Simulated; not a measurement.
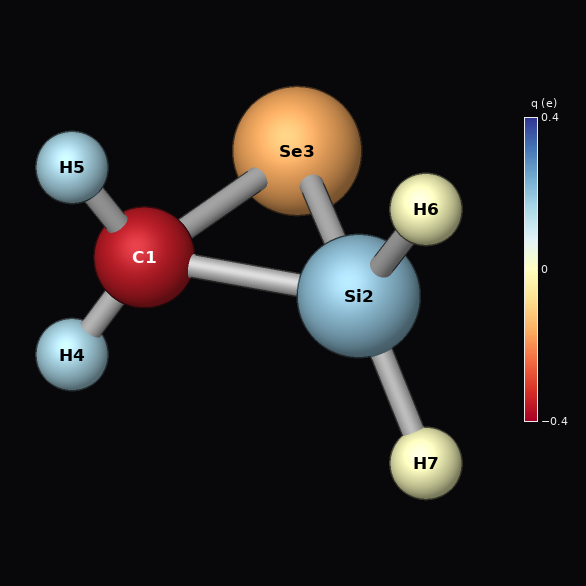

Atoms are coloured by their Mulliken charges. The computed structure is the end point of a PBE0-D4/def2-TZVP optimisation. No frequency run is at hand to confirm it as a minimum. Properties computed with RKS PBE0-D4/def2-TZVP.

List the Mulliken charges.

| atom | value (e) |
| --- | --- |
| C1 | −0.35 |
| Si2 | 0.19 |
| Se3 | −0.16 |
| H4 | 0.16 |
| H5 | 0.16 |
| H6 | 0.00 |
| H7 | 0.00 |

Mulliken values depend strongly on the basis set and can even reverse the polarity of a bond.

Run time: the PBE0-D4/def2-TZVP relaxation behind this (7 atoms in its input) took 24 s on 2 threads of Intel Xeon Platinum 8259CL. The host was shared, and the program was a development build.
